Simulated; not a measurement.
# The honeycomb GaN bilayer (AB) between two gates

Aim: screening and gap of the neutral honeycomb GaN bilayer (AB) between oppositely charged gates.

Calculated with an electronic-structure code; plane-wave DFT, PBE-D3(BJ), built-in PAW.

### Step 1. The starting structure

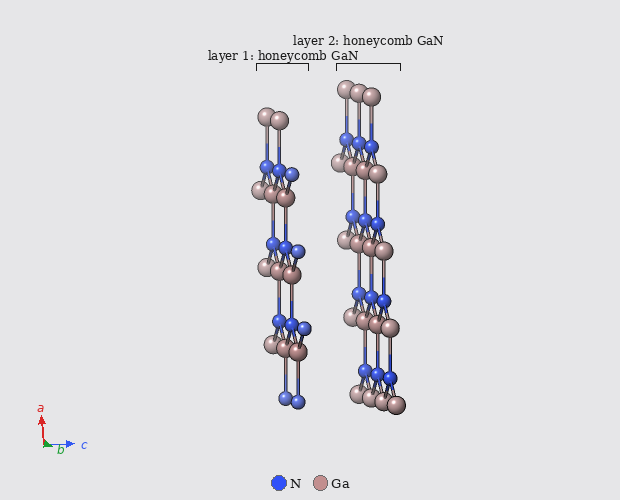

The cell as given, from the side, with the c axis across the page (nitrogen blue, gallium pink). 3×2×1 cells are drawn. Some periodic images of atoms are drawn too.

The cell holds 4 atoms: 2 N and 2 Ga. Its edges and angles: a = 3.210 Å, b = 3.210 Å, c = 37.400 Å, α = 90.0°, β = 90.0°, γ = 120.0°. Regions: layer 1: honeycomb GaN, 2 atoms (1 N and 1 Ga); layer 2: honeycomb GaN, 2 atoms (1 N and 1 Ga). Vacuum lies along c.

### Step 2. Relaxation

The starting cell is a guess, so the in-plane lattice and the atoms are relaxed first, with the slab cut off from its images along the normal.

Contents of input.yaml:

```yaml
crystal:
  lattice:
    - [3.21, 0.0, 0.0]
    - [-1.605, 2.7799415461, 0.0]
    - [0.0, 0.0, 37.3999999994]
  atoms:
    - { symbol: "N", position: [0.6666666667, 0.3333333333, 0.4572192513] }
    - { symbol: Ga, position: [0.3333333333, 0.6666666667, 0.4572192513] }
    - { symbol: "N", position: [0.0, 0.0, 0.5427807487] }
    - { symbol: Ga, position: [0.6666666667, 0.3333333333, 0.5427807487] }
  periodic: [true, true, false]
kpoints:
  mp_grid: { grid: [12, 12, 1] }
hamiltonian:
  xc: pbe
  dispersion: d3bj
scf:
  occupations: { method: fermi_dirac, width: 0.05 }
  convergence: { dr2_threshold: 1.0e-09 }
relax:
  f_tol: 0.004
  max_steps: 90
  cell: {}
output:
  write_potential: true
  write_density: true
  volumetric_format: npy
```

Started as:

```
$ dft run input.yaml --threads 4 --pin off --max-ram 8192MiB --backend cpu --events-out ev --progress --plain --runs-dir out
```

Numbers of over 12 decimals in the logs are rounded to 6 here.

The program printed:

```text
Warning: relax.cell: scf.convergence.dr2_threshold = 1e-9 eV is looser than the 2.29568411292e-10 eV advised for a relaxation that steers and ends on the stress (1e-10 eV for each atom of the cell: 4, times the square of relax.cell.stress_2d_tol = 0.05 N/m over 13.2 Å (the atoms' height at the walk's start and 5 Å past either face), 3.788e-2 GPa, over a crystal's default 0.05). What an SCF threshold leaves in a stress goes as its square root, and in the free energy as the threshold itself, and one threshold admits the most on a small cell: [figures from the program's tests cut] Set scf.convergence.dr2_threshold to 2.29568411292e-10 eV or tighter. [rest of the remark cut]
Engine: dft, x86_64-unknown-linux-gnu
Pseudopotentials: kind: paw
Pseudopotential: N, paw, valence charge 5, recommended cutoff 420 eV (normal), N.paw
Pseudopotential: Ga, paw, valence charge 13, recommended cutoff 420 eV (normal), Ga.paw
Functional definition: PBE
  parameter kappa = 0.804
  parameter beta = 0.066725
  exchange = pbe_x(kappa = kappa, mu = beta*pi^2/3)
  correlation = pbe_c(beta = beta)
Crystal: 4 atoms, lattice volume = 333.743 Å³
Basis set: ecut = 420 eV, 6629 PW (Γ), exchange–correlation on 48×48×500 points (8 copies of the dense FFT grid, shifted against one another)
Bands: 22, of which v1, the nominal top of the filled ones, is band 18 counted from 1 (17 counted from 0)
Symmetry: 6 space group operations
Space group: P3m1 (ITA 156), of the structure as read, at distance tolerance 6.9e-5 Å
k-points: 19 of 144 (time reversal used)
Non-local potential: N, projectors of the file, l = 0: 2, l = 1: 2, l = 2: 1
Non-local potential: Ga, projectors of the file, l = 0: 2, l = 1: 2, l = 2: 3, l = 3: 1
PAW form: soft (Blöchl's): semilocal exchange-correlation on the pseudo side does not see the compensation charge
PAW one-centre angular grid: N, 110 points (default); XC on 64 Gauss nodes
PAW one-centre angular grid: Ga, 590 points (default); XC on 64 Gauss nodes
Initial density: superposition of atomic densities (neutral atoms: chi_scale 0, normalization atom), corrected by the library's trained network
Initial wavefunctions: pseudopotential atomic-orbital guess
Functional: x = pbe(κ = 0.804, μ = 0.219515), c = pbe(β = 0.066725)
SCF iter   1: F=—  HF=-8335.004612 eV  |F-HF|=—  |Δ(HF+E_count)|=         —  Δρ=1.76e-3  dr2=3.32e-2  ethr=1.77e-3  ⟨swp⟩=9.2  Hψ=2626  notcnv=0
preconditioner: auto → Resta (q_TF=auto, 1.882 Å⁻¹)  ε∞=1.7  [insulator: Δε(μ)=1.764 eV  Ē_g=14.974 eV  σ=0.050 eV  W_gap=1.00  n_scr=22 (ndim 8)  ℏωp=12.2 eV  f_vac=0.805  D(μ)=0.00/eV (n_scr^D=0)  ε∞_Penn≈1.7  vacuum switching on, ρ_ref=1.6e-2 e/Å³]
SCF iter   2: F=—  HF=-8334.998848 eV  |F-HF|=—  |Δ(HF+E_count)|=   5.76e-3  Δρ=9.86e-4  dr2=3.40e-3  ethr=9.23e-5  ⟨swp⟩=4.0  Hψ=1150  notcnv=0
SCF iter   3: F=—  HF=-8334.998526 eV  |F-HF|=—  |Δ(HF+E_count)|=   3.22e-4  Δρ=3.66e-4  dr2=5.18e-4  ethr=9.45e-6  ⟨swp⟩=3.3  Hψ=947  notcnv=0
SCF iter   4: F=—  HF=-8334.998640 eV  |F-HF|=—  |Δ(HF+E_count)|=   1.14e-4  Δρ=1.76e-4  dr2=1.43e-4  ethr=1.44e-6  ⟨swp⟩=3.3  Hψ=838  notcnv=0
SCF iter   5: F=—  HF=-8334.998641 eV  |F-HF|=—  |Δ(HF+E_count)|=   1.73e-6  Δρ=4.45e-5  dr2=5.05e-6  ethr=3.97e-7  ⟨swp⟩=3.2  Hψ=859  notcnv=0
SCF iter   6: F=—  HF=-8334.998667 eV  |F-HF|=—  |Δ(HF+E_count)|=   2.61e-5  Δρ=2.44e-5  dr2=1.89e-6  ethr=1.40e-8  ⟨swp⟩=2.6  Hψ=824  notcnv=0
SCF iter   7: F=—  HF=-8334.998619 eV  |F-HF|=—  |Δ(HF+E_count)|=   4.87e-5  Δρ=4.47e-6  dr2=4.47e-8  ethr=5.24e-9  ⟨swp⟩=3.1  Hψ=736  notcnv=0
SCF iter   8: F=—  HF=-8334.998619 eV  |F-HF|=—  |Δ(HF+E_count)|=   8.68e-8  Δρ=1.32e-6  dr2=4.11e-9  ethr=1.24e-10  ⟨swp⟩=3.1  Hψ=899  notcnv=0
SCF iter   9: F=-8334.998619 eV  HF=-8334.998619 eV  |F-HF|=1.85e-8  |Δ(HF+E_count)|=   4.59e-8  Δρ=5.41e-7  dr2=6.20e-10  ethr=2.78e-12  ⟨swp⟩=10.6  Hψ=3259  notcnv=0
SCF 1 converged in 9 iterations: F = -8334.998619 eV  dr2 = 6.20e-10
  greatest PAW one-centre occupation: 0.996 electrons in one spin orbital (limit 2), on the Ga atom at site 1 (counted from 0), in its partial waves of l = 2
relax step   1: F+E_penalty+E_count = -8334.99861892 eV  Δ(F+E_penalty+E_count) = +0.000e0 eV  max|allowed force component| = 1.400e-1 eV/Å  Δτ_max = 0.0000 Å  P = -0.045 N/m  Ω = 333.743 Å³  fix = [c, alpha, beta]  reactions: c -0.000 N/m  (9 SCF iters, accepted)
Crystal: 4 atoms, lattice volume = 333.703 Å³
Initial density: handed on by an earlier stage of this run
Initial wavefunctions: those handed on with the density
iter 1 solved again at ethr=1.31e-3 eV; its pass at ethr=3.10e-3 eV (dr2=4.73e-1 eV) is discarded
SCF iter   1: F=—  HF=-8335.093864 eV  |F-HF|=—  |Δ(HF+E_count)|=         —  Δρ=1.25e-2  dr2=4.79e-1  ethr=1.31e-3  ⟨swp⟩=1.9  Hψ=2941  notcnv=0
preconditioner: auto → Resta (q_TF=auto, 1.882 Å⁻¹)  ε∞=1.6  [insulator: Δε(μ)=1.917 eV  Ē_g=15.353 eV  σ=0.050 eV  W_gap=1.00  n_scr=22 (ndim 8)  ℏωp=12.2 eV  f_vac=0.819  D(μ)=0.00/eV (n_scr^D=0)  ε∞_Penn≈1.6  vacuum switching on, ρ_ref=1.7e-2 e/Å³]
SCF iter   2: F=—  HF=-8334.987991 eV  |F-HF|=—  |Δ(HF+E_count)|=   1.06e-1  Δρ=5.00e-3  dr2=5.05e-2  ethr=1.31e-3  ⟨swp⟩=4.8  Hψ=1084  notcnv=0
SCF iter   3: F=—  HF=-8334.986464 eV  |F-HF|=—  |Δ(HF+E_count)|=   1.53e-3  Δρ=2.76e-3  dr2=1.18e-2  ethr=1.40e-4  ⟨swp⟩=3.8  Hψ=1081  notcnv=0
SCF iter   4: F=—  HF=-8334.990045 eV  |F-HF|=—  |Δ(HF+E_count)|=   3.58e-3  Δρ=1.70e-3  dr2=1.27e-2  ethr=3.27e-5  ⟨swp⟩=3.1  Hψ=842  notcnv=0
SCF iter   5: F=—  HF=-8334.988271 eV  |F-HF|=—  |Δ(HF+E_count)|=   1.77e-3  Δρ=3.59e-4  dr2=4.49e-4  ethr=3.27e-5  ⟨swp⟩=2.4  Hψ=707  notcnv=0
SCF iter   6: F=—  HF=-8334.988331 eV  |F-HF|=—  |Δ(HF+E_count)|=   5.95e-5  Δρ=1.32e-4  dr2=4.31e-5  ethr=1.25e-6  ⟨swp⟩=3.0  Hψ=839  notcnv=0
SCF iter   7: F=—  HF=-8334.988388 eV  |F-HF|=—  |Δ(HF+E_count)|=   5.69e-5  Δρ=2.73e-5  dr2=1.60e-6  ethr=1.20e-7  ⟨swp⟩=2.7  Hψ=770  notcnv=0
SCF iter   8: F=—  HF=-8334.988339 eV  |F-HF|=—  |Δ(HF+E_count)|=   4.83e-5  Δρ=7.50e-6  dr2=1.15e-7  ethr=4.46e-9  ⟨swp⟩=3.2  Hψ=937  notcnv=0
SCF iter   9: F=—  HF=-8334.988339 eV  |F-HF|=—  |Δ(HF+E_count)|=   1.48e-8  Δρ=2.04e-6  dr2=1.71e-8  ethr=3.19e-10  ⟨swp⟩=2.9  Hψ=896  notcnv=0
SCF iter  10: F=—  HF=-8334.988339 eV  |F-HF|=—  |Δ(HF+E_count)|=   8.33e-9  Δρ=9.50e-7  dr2=2.44e-9  ethr=4.74e-11  ⟨swp⟩=3.1  Hψ=841  notcnv=0
SCF iter  11: F=-8334.988339 eV  HF=-8334.988339 eV  |F-HF|=1.26e-10  |Δ(HF+E_count)|=   2.49e-9  Δρ=3.56e-7  dr2=3.84e-10  ethr=2.78e-12  ⟨swp⟩=10.4  Hψ=3294  notcnv=0
SCF 2 converged in 11 iterations: F = -8334.988339 eV  dr2 = 3.84e-10
[...]
SCF 3 converged in 11 iterations: F = -8335.004683 eV  dr2 = 4.67e-10
relax step   3: F+E_penalty+E_count = -8335.00468279 eV  Δ(F+E_penalty+E_count) = -6.064e-3 eV  max|allowed force component| = 2.551e-2 eV/Å  Δτ_max = 0.0629 Å  P = +0.105 N/m  Ω = 333.743 Å³  energy of the carried Pulay correction = +1.547e-7 eV  fix = [c, alpha, beta]  reactions: c +0.000 N/m  (11 SCF iters, accepted)
[...]
relax step   4: F+E_penalty+E_count = -8335.00523010 eV  Δ(F+E_penalty+E_count) = -5.473e-4 eV  max|allowed force component| = 6.508e-3 eV/Å  Δτ_max = 0.0325 Å  P = +0.178 N/m  Ω = 333.801 Å³  energy of the carried Pulay correction = -2.245e-5 eV  fix = [c, alpha, beta]  reactions: c +0.000 N/m  (9 SCF iters, accepted)
[...]
relax step   5: F+E_penalty+E_count = -8335.00526618 eV  Δ(F+E_penalty+E_count) = -3.608e-5 eV  max|allowed force component| = 5.729e-4 eV/Å  Δτ_max = 0.0065 Å  P = +0.139 N/m  Ω = 333.827 Å³  energy of the carried Pulay correction = -3.249e-5 eV  fix = [c, alpha, beta]  reactions: c +0.000 N/m  (8 SCF iters, accepted)
[...]
relax step   6: F+E_penalty+E_count = -8335.00501153 eV  Δ(F+E_penalty+E_count) = +2.547e-4 eV  max|allowed force component| = 9.763e-4 eV/Å  Δτ_max = 0.0017 Å  P = -0.198 N/m  Ω = 334.416 Å³  energy of the carried Pulay correction = -2.590e-4 eV  fix = [c, alpha, beta]  (7 SCF iters, rejected (line search))
[...]
relax step   7: F+E_penalty+E_count = -8335.00520405 eV  Δ(F+E_penalty+E_count) = +6.213e-5 eV  max|allowed force component| = 9.129e-5 eV/Å  Δτ_max = 0.0009 Å  P = +0.004 N/m  Ω = 334.063 Å³  energy of the carried Pulay correction = -1.231e-4 eV  fix = [c, alpha, beta]  reactions: c +0.000 N/m  (7 SCF iters, accepted)
Initial wavefunctions: pseudopotential atomic-orbital guess (no wavefunctions were taken with the density)
iter 1 solved again at ethr=4.39e-7 eV; its pass at ethr=3.10e-3 eV (dr2=1.58e-4 eV) is discarded
SCF iter   1: F=—  HF=-8335.004965 eV  |F-HF|=—  |Δ(HF+E_count)|=         —  Δρ=2.29e-5  dr2=4.59e-8  ethr=4.39e-7  ⟨swp⟩=4.9  Hψ=4481  notcnv=0
eigensolver tolerance schedule: the retry pair's looser diagonalisation over-reported the residual by 3443.90 of it (diagonalisation noise at 0.95 of the residual, at the tolerance the schedule requests for it); recorded, not acted on — ethr = c·dr2/N_el stays at c = 1.0e-1
preconditioner: auto → Resta (q_TF=auto, 1.882 Å⁻¹)  ε∞=1.7  [insulator: Δε(μ)=1.683 eV  Ē_g=15.074 eV  σ=0.050 eV  W_gap=1.00  n_scr=22 (ndim 8)  ℏωp=12.2 eV  f_vac=0.807  D(μ)=0.00/eV (n_scr^D=0)  ε∞_Penn≈1.7  vacuum switching on, ρ_ref=1.6e-2 e/Å³]
SCF iter   2: F=—  HF=-8335.005168 eV  |F-HF|=—  |Δ(HF+E_count)|=   2.02e-4  Δρ=1.15e-5  dr2=2.04e-8  ethr=1.27e-10  ⟨swp⟩=4.4  Hψ=1319  notcnv=0
SCF iter   3: F=—  HF=-8335.005280 eV  |F-HF|=—  |Δ(HF+E_count)|=   1.12e-4  Δρ=5.30e-6  dr2=4.03e-9  ethr=5.67e-11  ⟨swp⟩=2.7  Hψ=780  notcnv=0
iter 4 met the thresholds in force, and the SCF goes on: an eigenvalue changes by 3.86 meV, over its tolerance of 1.11 meV (output.eigenvalues, Limitations)
SCF iter   4: F=-8335.005334 eV  HF=-8335.005334 eV  |F-HF|=4.74e-7  |Δ(HF+E_count)|=   5.41e-5  Δρ=2.56e-7  dr2=2.04e-10  ethr=2.78e-12  ⟨swp⟩=14.4  Hψ=4056  notcnv=0
iter 5 met the thresholds in force, and the SCF goes on: an eigenvalue changes by 3.81 meV, over its tolerance of 1.04 meV (output.eigenvalues, Limitations)
SCF iter   5: F=-8335.005334 eV  HF=-8335.005334 eV  |F-HF|=7.59e-8  |Δ(HF+E_count)|=   3.99e-7  Δρ=7.47e-8  dr2=3.11e-11  ethr=1.00e-12  ⟨swp⟩=8.6  Hψ=3015  notcnv=0
Mixer restart at iter 5: flushing history
SCF iter   6: F=-8335.005334 eV  HF=-8335.005334 eV  |F-HF|=7.28e-12  |Δ(HF+E_count)|=   7.58e-8  Δρ=9.50e-8  dr2=3.85e-11  ethr=1.00e-12  ⟨swp⟩=8.7  Hψ=2726  notcnv=0
SCF 8 converged in 6 iterations: F = -8335.005334 eV  dr2 = 3.85e-11
relax step   8: F+E_penalty+E_count = -8335.00533423 eV  Δ(F+E_penalty+E_count) = -1.302e-4 eV  max|allowed force component| = 9.688e-5 eV/Å  Δτ_max = 0.0000 Å  P = +0.006 N/m  Ω = 334.063 Å³  fix = [c, alpha, beta]  reactions: c +0.000 N/m  stress off target by 5.81e-3 N/m on what of the cell is left free  SCF on the basis re-selected at this cell (its energy is not comparable with the rows above)  (6 SCF iters)
basis re-selected at this cell: Δ(F+E_penalty+E_count) = -1.302e-4 eV, ΔP = +0.001 N/m vs the last step (what re-selecting the basis moved, of the pressure what is left beyond the Pulay correction that the steps carried, after the strain that the cell walked since its last selection, with what the two solves' SCF thresholds leave and, on support functions, any second-order correction that the steps lacked; it is no m [...]
WARN: The output density's exchange-correlation potential varies sharply where the density is thin. Do not read a vacuum level from v_tot or v_xc, or from such a field of the output density. On a cell that repeats whose density bears no net charge and no dipole along the vacuum's axis use v_es (v_loc + v_h of the components); under efield.dipole_correction with no amplitude use v_es + v_field, which holds any externa [...]
SCF converged after 6 iterations
an eigenvalue changed by more than its tolerance at an iteration that met the thresholds in force, so the SCF went on 2 times, its first undamped step at iteration 5: the last check found none over its tolerance
Free energy (F): -8335.005334 eV
Harris-Foulkes:  -8335.005334 eV  (|F-HF|=7.28e-12)
Internal energy: -8335.005334 eV  (E = F + TS)
E sigma→0 (E₀):  -8335.005334 eV
Fermi energy:    -4.291124 eV
--- Per-component energies (eV) ---
  E_band       = -542.781771
  E_kinetic    = 489.938060
  E_local      = -103323.714928  (includes V_loc(G=0)·N_el)
  E_nonlocal   = 946.137135
  E_hartree    = 51239.521631
  E_xc         = -255.854556
  E_vxc        = -265.557987  (∫ρ·V_xc dr)
  E_paw        = -4237.139380  (= ΣΔE_a)
  E_vpaw       = -868.627046  (= ΣTr[D̂ρ^β])
  E_aug_tail   = -0.000109  (compensation charges beyond the density's cutoff)
  E_ewald      = 46806.672363
  E_disp       = -0.565549  (pairwise vdW)
  E_smearing   = -0.000000  (= −TS)
  E_closure    = -0.000000  (closes the sum)
  Σ components = -8335.005334   (vs F -8335.005334, Δ=0.00e0)
--- Forces (eV/Å), atoms counted from 1 ---
  atom   1  N     -0.00000000     0.00000000     0.00005459
  atom   2  Ga     0.00000000    -0.00000000     0.00008990
  atom   3  N     -0.00000000     0.00000000    -0.00004695
  atom   4  Ga     0.00000000    -0.00000000    -0.00009665
  max |Σ_I F_I| component: 8.93e-7 eV/Å
--- 2D stress c σ (N/m, compression-positive) ---
        0.005809       0.000000      -0.000000
        0.000000       0.005809      -0.000000
       -0.000000      -0.000000       0.000000
  P = ½ c Tr σ = 0.0058 N/m
--- Band table (eV; the first three rows and the last of 19) ---
  k-point 0: bands = [... 14 lower, -5.9730, -5.9730, -5.4304, -5.4304, -3.5009, -2.1103, -0.6372, -0.0260]
  k-point 1: bands = [... 14 lower, -6.5071, -6.1165, -6.0178, -5.5712, -2.9981, -1.7253, -0.4798, 0.1028]
  k-point 2: bands = [... 14 lower, -7.2657, -6.5010, -6.4860, -5.9344, -2.1652, -1.0742, -0.0685, 0.4480]
  k-point 18: bands = [... 14 lower, -9.9217, -9.4033, -5.8228, -5.1833, -0.8475, 0.1681, 1.5721, 2.3914]
  the weakly bound empty levels are not read free of the cell's end (no_gap_told)
--- Relaxed structure (7 steps of the walk, 5 accepted, 1 SCFs on fresh bases) ---
  F+E_penalty+E_count = -8335.00533423 eV   max|allowed force component| = 9.688e-5 eV/Å   (the final SCF, on the basis selected at the relaxed cell)
  cell:  # Å, volume = 334.0628 Å³
    - [3.211537, 0.0, 0]
    - [-1.605768, 2.781273, 0]
    - [0, 0, 37.3999999994]
  atoms:
    - { symbol: N, position: [0.666667, 0.333333, 0.458948] }
    - { symbol: Ga, position: [0.333333, 0.666667, 0.459299] }
    - { symbol: N, position: [-2.523582936770754e-17, -1.8503717076008893e-17, 0.541371] }
    - { symbol: Ga, position: [0.666667, 0.333333, 0.540382] }
```

Run time: 23 s. Hardware: 4 threads of AMD EPYC 9R14 (Zen 4), shared host; peak memory 0.68 GiB.

Step by step:

```csv
step,energy less that of the first step (eV),largest force component (eV/Å),volume (Å³)
1,0.0000,0.1400,333.74
2,0.0103,0.1366,333.70
3,-0.0061,0.0255,333.74
4,-0.0066,0.0065,333.80
5,-0.0066,0.0006,333.83
6,-0.0064,0.0010,334.42
7,-0.0066,0.0001,334.06
8*,-0.0067,0.0001,334.06
```

Relaxation steps marked * repeat the geometry before them on a plane-wave basis chosen anew for their cell, so energy and pressure can jump there. Relaxation steps 2, 6 were tried and not accepted.

The run keeps the 6 symmetry operations that it works with, so distortions that break them were not tested.

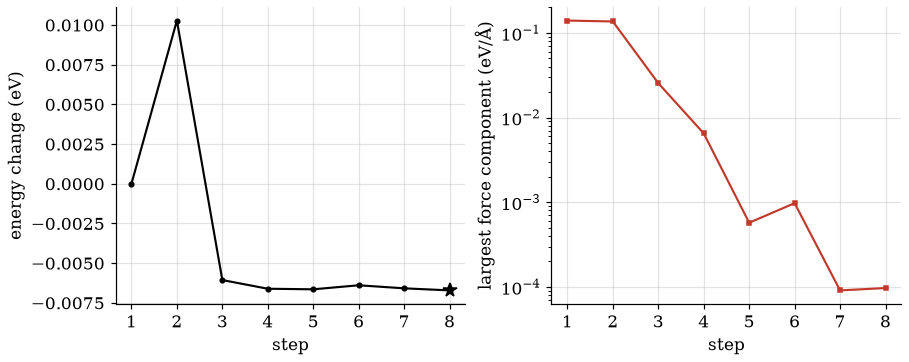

Energy and largest force along the relaxation. Stars mark steps on a basis chosen anew.

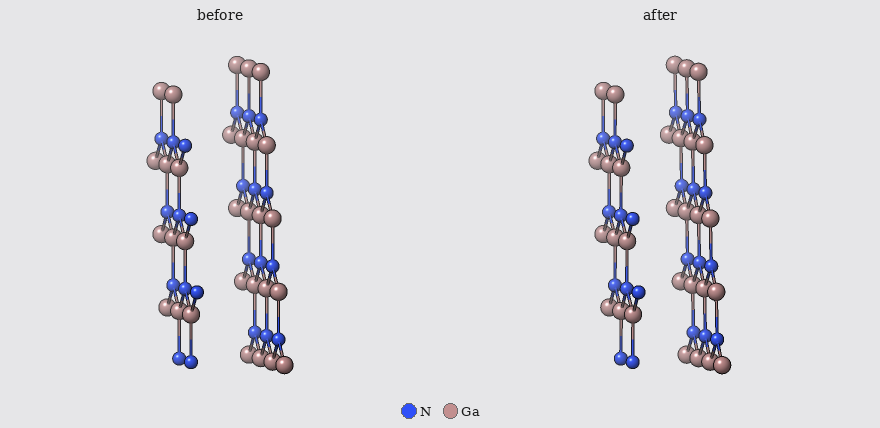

Before and after, at one scale.

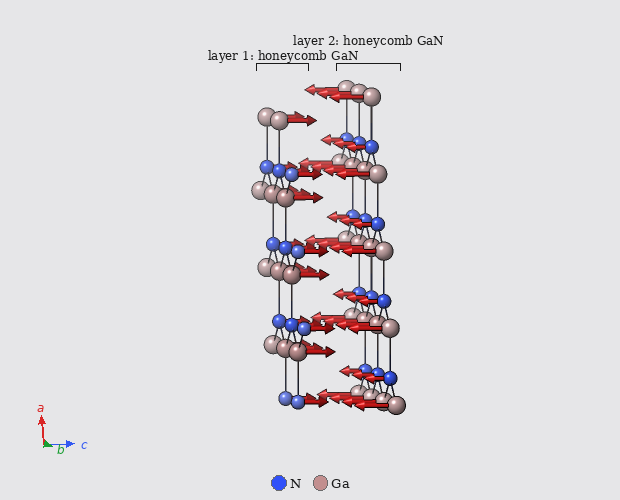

Displacements in the relaxation, exaggerated, measured against the changing cell; the longest in the cell stands for 0.09 Å. 3×2×1 cells are drawn. Some periodic images of atoms are drawn too.

```csv
cell as run,before,after,change
a (Å),3.210,3.212,+0.0 %
b (Å),3.210,3.212,+0.0 %
```

The atoms that moved most (Å, along periodic axes as changes of fractional coordinates times the final cell, across vacuum about the mean position):

```csv
atom,dx,dy,dz,length
Ga4,0.000,0.000,-0.090,0.090
Ga2,0.000,0.000,0.078,0.078
N1,0.000,0.000,0.065,0.065
N3,0.000,0.000,-0.053,0.053
```

Final coordinates:

```cif
data_structure
_symmetry_space_group_name_H-M 'P 1'
_symmetry_Int_Tables_number 1
_cell_length_a 3.2115
_cell_length_b 3.2115
_cell_length_c 37.4000
_cell_angle_alpha 90.000
_cell_angle_beta 90.000
_cell_angle_gamma 120.000
_cell_volume 334.06
loop_
_atom_site_label
_atom_site_type_symbol
_atom_site_fract_x
_atom_site_fract_y
_atom_site_fract_z
_atom_site_occupancy
N1 N 0.66667 0.33333 0.45895 1
Ga2 Ga 0.33333 0.66667 0.45930 1
N3 N 0.00000 0.00000 0.54137 1
Ga4 Ga 0.66667 0.33333 0.54038 1
```

The lattice constant a goes from 3.210 to 3.212 Å.

(Part 1 of 3 ends here.)

[Logs are printed without paths, hosts, clocks, repeated set-up lines and the standing remarks that a program may print on its own settings, such as how far it seeks lower states.]

[Hosts, paths, dates, database ids (printed as entryN), source tags and the programs' standing remarks are cut or masked in the printed files.]

[Maps of the electrostatic potential energy from the program leave out the sawtooth potential of an applied field or a dipole correction, so their vacuum need not be flat; planar profiles and work functions include it.]
